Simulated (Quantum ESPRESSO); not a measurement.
# 2H-WSSe, 2 layers, AA' stacking: a series in the field along the normal, part 2 of 4

Wanted: a table for 2H-WSSe, 2 layers, AA' stacking against the field along the normal, and what can be fitted to it.

Quantum ESPRESSO 7.5; plane-wave DFT, PBE, GBRV ultrasoft pseudopotentials.

So far. Step 2 (Variable-cell relaxation of the reference):  The last row is no step: it is a fresh SCF in the final cell with a new plane-wave basis, +2 meV from the row before.

### Step 3. SCF with pw.x, 0 V/Å

The self-consistent run of this member.

Level of this step: plane-wave DFT, PBE, GBRV ultrasoft pseudopotentials (Quantum ESPRESSO 7.5).

m0.scf.in reads:

```
&control
  prefix = 'm0.scf'
  outdir = './out'
  pseudo_dir = './pseudo'
  calculation = 'scf'
  tprnfor = .true.
  tefield = .true.
  dipfield = .true.
/
&system
  ibrav = 0
  nat = 6
  ntyp = 3
  ecutwfc = 40
  ecutrho = 200
  occupations = 'smearing'
  smearing = 'fd'
  degauss = 0.002
  edir = 3
  emaxpos = 0.97
  eopreg = 0.04
  eamp = 0.0
  nbnd = 32
/
&electrons
  conv_thr = 1e-09
  mixing_beta = 0.4
  electron_maxstep = 120
  mixing_mode = 'plain'
/
ATOMIC_SPECIES
  Se  78.9710  se_pbe_v1.uspp.F.UPF
  W   183.8400  w_pbe_v1.2.uspp.F.UPF
  S   32.0600  s_pbe_v1.4.uspp.F.UPF
CELL_PARAMETERS angstrom
  3.22046184700000 0.00000000000000 0.00000000000000
  -1.61023092400000 2.78900177200000 0.00000000000000
  0.00000000000000 0.00000000000000 27.40962561700000
ATOMIC_POSITIONS crystal
  Se  0.333333333300 0.666666666700 0.325977280300
  W   0.000000000000 0.000000000000 0.388718857000
  S   0.333333333300 0.666666666700 0.445000037500
  Se  0.000000000000 0.000000000000 0.555476934100
  W   0.333333333300 0.666666666700 0.618199931800
  S   0.000000000000 0.000000000000 0.674530280000
K_POINTS automatic
  12 12 1 0 0 0
```

On the command line:

```console
$ OMP_NUM_THREADS=1 mpirun -n 4 pw.x -nk 4 -in m0.scf.in > m0.scf.out
```

What it wrote:

```text
[banner, memory and clock lines left out]
Program PWSCF v.7.5 starts
[citation notice left out]

[...]
bravais-lattice index     =            0
     lattice parameter (alat)  =       6.0858  a.u.
     unit-cell volume          =    1661.3711 (a.u.)^3
     number of atoms/cell      =            6
     number of atomic types    =            3
     number of electrons       =        52.00
     number of Kohn-Sham states=           32
     kinetic-energy cutoff     =      40.0000  Ry
     charge density cutoff     =     200.0000  Ry
     scf convergence threshold =      1.0E-09
     mixing beta               =       0.4000
     number of iterations used =            8  plain     mixing
     Exchange-correlation=  SLA  PW   PBX  PBC
                           (   1   4   3   4   0   0   0)

[...]
PseudoPot. # 1 for Se read from file:
     ./pseudo/se_pbe_v1.uspp.F.UPF
     Pseudo is Ultrasoft + core correction, Zval =  6.0
     Generated by new atomic code, or converted to UPF format
     Using radial grid of  877 points,  6 beta functions with:
                l(1) =   0
                l(2) =   0
                l(3) =   1
                l(4) =   1
                l(5) =   2
                l(6) =   2
     Q(r) pseudized with  8 coefficients,  rinner =    1.300   1.300   1.300
                                                       1.300   1.300

     PseudoPot. # 2 for W  read from file:
     ./pseudo/w_pbe_v1.2.uspp.F.UPF
     Pseudo is Ultrasoft + core correction, Zval = 14.0
     Generated by new atomic code, or converted to UPF format
     Using radial grid of  923 points,  8 beta functions with:
                l(1) =   0
                l(2) =   0
                l(3) =   0
                l(4) =   1
                l(5) =   1
                l(6) =   2
                l(7) =   2
                l(8) =   3
     Q(r) pseudized with  6 coefficients,  rinner =    1.350   1.350   1.350
                                                       1.350   1.350   1.350
                                                       1.350

     PseudoPot. # 3 for S  read from file:
     ./pseudo/s_pbe_v1.4.uspp.F.UPF
     Pseudo is Ultrasoft + core correction, Zval =  6.0
     Generated by new atomic code, or converted to UPF format
     Using radial grid of  907 points,  6 beta functions with:
                l(1) =   0
                l(2) =   0
                l(3) =   1
                l(4) =   1
                l(5) =   2
                l(6) =   2
     Q(r) pseudized with  8 coefficients,  rinner =    1.300   1.300   1.300
                                                       1.300   1.300

     atomic species   valence    mass     pseudopotential
     Se                6.00    78.97100     Se( 1.00)
     W                14.00   183.84000     W ( 1.00)
     S                 6.00    32.06000     S ( 1.00)

     No symmetry found

[...]
number of k points=    74  Fermi-Dirac smearing, width (Ry)=  0.0020
[...]
Dense  grid:    79499 G-vectors     FFT dimensions: (  27,  27, 240)

     Smooth grid:    56885 G-vectors     FFT dimensions: (  25,  25, 216)

     Initial potential from superposition of free atoms

     starting charge      51.7991, renormalised to      52.0000

     negative rho (up, down):  1.256E-01 0.000E+00

     Adding external electric field

     Computed dipole along edir(3) :
        Dipole                0.0153 Ry au,          0.0388 Debye
        Dipole field          0.0001 Ry au,

        Potential amp.       -0.0115 Ry
        Total length         49.7248 bohr

     Starting wfcs are   42 randomized atomic wfcs

     per-process dynamical memory:   136.8 Mb

     Self-consistent Calculation

     iteration #  1     ecut=    40.00 Ry     beta= 0.40
     Davidson diagonalization with overlap
     ethr =  1.00E-02,  avg # of iterations =  2.2

     Threshold (ethr) on eigenvalues was too large:
     Diagonalizing with lowered threshold

     Davidson diagonalization with overlap
     ethr =  3.74E-04,  avg # of iterations =  2.0

     negative rho (up, down):  1.274E-01 0.000E+00

     Adding external electric field

     Computed dipole along edir(3) :
        Dipole               -0.6575 Ry au,         -1.6711 Debye
        Dipole field         -0.0050 Ry au,

        Potential amp.        0.4946 Ry
        Total length         49.7248 bohr

     total energy              =    -453.92174087 Ry
     estimated scf accuracy    <       0.22243733 Ry

     iteration #  2     ecut=    40.00 Ry     beta= 0.40
[...]
negative rho (up, down):  1.275E-01 0.000E+00

[...]
Dipole               -0.0263 Ry au,         -0.0669 Debye
[...]
total energy              =    -453.30349769 Ry
     estimated scf accuracy    <      24.32310261 Ry

     iteration #  3     ecut=    40.00 Ry     beta= 0.40
[...]
negative rho (up, down):  1.287E-01 0.000E+00

[...]
Dipole                0.1219 Ry au,          0.3098 Debye
[...]
total energy              =    -453.95667364 Ry
     estimated scf accuracy    <       0.08027611 Ry

     iteration #  4     ecut=    40.00 Ry     beta= 0.40
[...]
negative rho (up, down):  1.299E-01 0.000E+00

[...]
Dipole                0.0344 Ry au,          0.0874 Debye
[...]
total energy              =    -453.96384254 Ry
     estimated scf accuracy    <       0.13926903 Ry

     iteration #  5     ecut=    40.00 Ry     beta= 0.40
[...]
negative rho (up, down):  1.302E-01 0.000E+00

[...]
Dipole                0.0142 Ry au,          0.0361 Debye
[...]
total energy              =    -453.97082003 Ry
     estimated scf accuracy    <       0.05710858 Ry

     iteration #  6     ecut=    40.00 Ry     beta= 0.40
[...]
negative rho (up, down):  1.313E-01 0.000E+00

[...]
Dipole               -0.0143 Ry au,         -0.0364 Debye
[...]
total energy              =    -453.97183267 Ry
     estimated scf accuracy    <       0.02833853 Ry

[...]
iteration # 17     ecut=    40.00 Ry     beta= 0.40
[...]
negative rho (up, down):  1.316E-01 0.000E+00

[...]
Dipole               -0.1296 Ry au,         -0.3295 Debye
[...]
total energy              =    -453.96971158 Ry
     estimated scf accuracy    <       0.00000004 Ry

     iteration # 18     ecut=    40.00 Ry     beta= 0.40
[...]
negative rho (up, down):  1.316E-01 0.000E+00

[...]
Dipole               -0.1297 Ry au,         -0.3296 Debye
[...]
total energy              =    -453.96971160 Ry
     estimated scf accuracy    <          6.5E-09 Ry

     iteration # 19     ecut=    40.00 Ry     beta= 0.40
[...]
negative rho (up, down):  1.316E-01 0.000E+00

[...]
Dipole               -0.1297 Ry au,         -0.3296 Debye
[...]
total energy              =    -453.96971160 Ry
     estimated scf accuracy    <          1.5E-09 Ry

     iteration # 20     ecut=    40.00 Ry     beta= 0.40
[...]
negative rho (up, down):  1.316E-01 0.000E+00

[...]
Dipole               -0.1296 Ry au,         -0.3293 Debye
[...]
End of self-consistent calculation

          k = 0.0000 0.0000 0.0000 (  7089 PWs)   bands (ev):

   -72.1546 -71.5078 -36.4061 -36.2446 -36.2446 -35.7578 -35.5977 -35.5977
   -13.0192 -12.3774 -11.5352 -10.8437  -4.6121  -3.7277  -0.8115  -0.8115
    -0.7581  -0.1481  -0.1481   0.4274   0.6374   0.6374   1.2858   1.2858
     1.8836   2.5660   4.7980   4.7980   5.0628   5.0628   5.4702   5.4702

          k = 0.0000 0.0962 0.0000 (  7057 PWs)   bands (ev):

   -72.1536 -71.5069 -36.4021 -36.2645 -36.2491 -35.7538 -35.6176 -35.6022
   -12.9079 -12.2674 -11.4822 -10.7935  -4.4758  -3.5933  -1.1910  -0.8215
    -0.7307  -0.4535  -0.0651   0.1928   0.4845   0.6276   1.1308   1.2039
     1.8821   2.4462   4.6349   4.7388   4.8390   5.0903   5.3133   5.3751

[...]
the Fermi energy is     3.0617 ev

!    total energy              =    -453.96971160 Ry
     estimated scf accuracy    <          6.2E-10 Ry
     smearing contrib. (-TS)   =      -0.00000000 Ry
     internal energy E=F+TS    =    -453.96971160 Ry

     The total energy is F=E-TS. E is the sum of the following terms:
     one-electron contribution =   -3155.74523558 Ry
     hartree contribution      =    1582.71126036 Ry
     xc contribution           =    -158.97228682 Ry
     ewald contribution        =    1278.03642347 Ry
     electric field correction =       0.00012697 Ry

     convergence has been achieved in  20 iterations

     negative rho (up, down):  1.316E-01 0.000E+00

     Forces acting on atoms (cartesian axes, Ry/au):

     atom    1 type  1   force =    -0.00000003   -0.00000001   -0.00475898
     atom    2 type  2   force =     0.00000008    0.00000002   -0.00283608
     atom    3 type  3   force =    -0.00000000   -0.00000001    0.00010278
     atom    4 type  1   force =    -0.00000001    0.00000001    0.00049747
     atom    5 type  2   force =     0.00000001    0.00000000    0.00255304
     atom    6 type  3   force =    -0.00000004   -0.00000002    0.00444176

     Total force =     0.007563     Total SCF correction =     0.000184

[...]
```

The job ended after 2.7 min (4 MPI ranks of Arm Neoverse V2, shared host; peak memory 0.83 GiB; 11 min of CPU time).

Numbers from this step:

```
free energy                          : -6176.5726 eV
Fermi energy                         : 3.062 eV
dipole along the normal              : -0.06856 e·Å
valence top, on the run's zero       : 2.566 eV
conduction bottom, on the run's zero : 3.597 eV
gap by band count                    : 1.031 eV
```

### Step 4. Electrostatic potential, 0 V/Å

plot_num = 11 writes the bare and Hartree potential, from which vacuum levels or, in a crystal, the mean potential are read.

m0.pot.in reads:

```
&inputpp
  prefix = 'm0.scf'
  outdir = './out'
  filplot = 'm0.pot.dat'
  plot_num = 11
/
```

On the command line:

```console
$ OMP_NUM_THREADS=1 mpirun -n 4 pp.x -in m0.pot.in > m0.pot.out
```

What it wrote:

```text
[banner, memory and clock lines left out]
Program POST-PROC v.7.5 starts

          URL

     ./out/m0.scf.save/

     IMPORTANT: XC functional enforced from input :
     Exchange-correlation= PBE
                           (   1   4   3   4   0   0   0)
     Any further DFT definition will be discarded
     Please, verify this is what you really want

     negative rho (up, down):  1.316E-01 0.000E+00

     Adding external electric field

     Computed dipole along edir(3) :
        Dipole               -0.1296 Ry au,         -0.3293 Debye
        Dipole field         -0.0010 Ry au,

        Potential amp.        0.0975 Ry
        Total length         49.7248 bohr

     Calling punch_plot, plot_num =  11

     Adding external electric field

     Computed dipole along edir(3) :
        Dipole               -0.1296 Ry au,         -0.3293 Debye
        Dipole field         -0.0010 Ry au,

        Potential amp.        0.0975 Ry
        Total length         49.7248 bohr

     Writing data to file  m0.pot.dat
     Message from routine chdens:
     namelist plot not found or invalid, exiting
```

It took 1.3 s on 4 MPI ranks; peak memory 0.16 GiB.

Numbers from this step:

| Property | Result |
| --- | --- |
| slope of the potential above | 3.96e-5 eV/Å |
| upper vacuum line continued to the top atoms, over the valence top | 5.692 eV |
| slope of the potential below | -5.05e-5 eV/Å |
| lower vacuum line continued to the bottom atoms, over the valence top | 4.310 eV |
| vacuum level at the upper face over the valence top of the mesh | 5.692 eV |
| vacuum level at the lower face over the valence top of the mesh | 4.311 eV |

The potential energy, planar mean oscillates, so the rows of the table below give means over windows of 2 Å about each position, cut where the curve ends. Its maxima inside the range that stand out by 2 % of the span (Å: eV): 9.7: -6.00, 11.5: -7.07, 13.7: 4.00, 16.0: -5.40, 17.8: -6.36, 26.4: 5.69. Its minima: 8.9: -17.9, 10.6: -12.5, 12.2: -13.7, 15.2: -17.3, 16.9: -11.9, 18.5: -13.1.

Electrostatic potential energy of an electron, with the sawtooth; zero at the highest filled level of the SCF mesh. Table of potential energy, planar mean by z; means over each step:

```
z (Å)  potential energy, planar mean (eV)
    0                                4.36
    2                                4.31
    4                                4.31
    6                                4.28
    8                               -3.10
   10                               -10.7
   12                               -8.68
   14                              0.0265
   16                               -10.8
   18                               -9.50
   20                                4.10
   22                                5.69
   24                                5.69
   26                                5.64
```

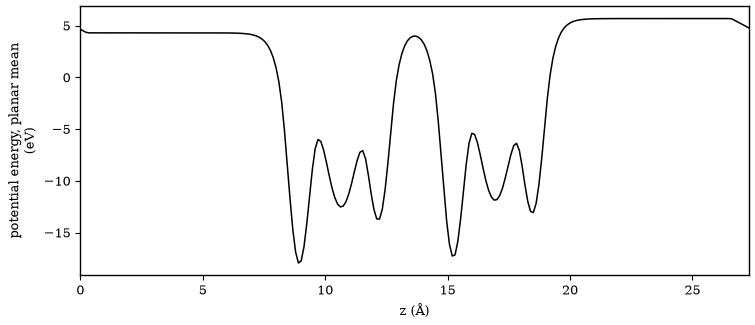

Potential energy, planar mean, plotted against z.

[end of part 2 of 4]

[Logs are printed without paths, hosts, clocks, repeated set-up lines and the standing remarks that a program may print on its own settings, such as how far it seeks lower states.]

[Hosts, paths, dates, database ids (printed as entryN), source tags and the programs' standing remarks are cut or masked in the printed files.]

[Maps of the electrostatic potential energy from the unnamed code leave out the sawtooth potential of an applied field or a dipole correction, so their vacuum need not be flat; planar profiles and work functions include it.]
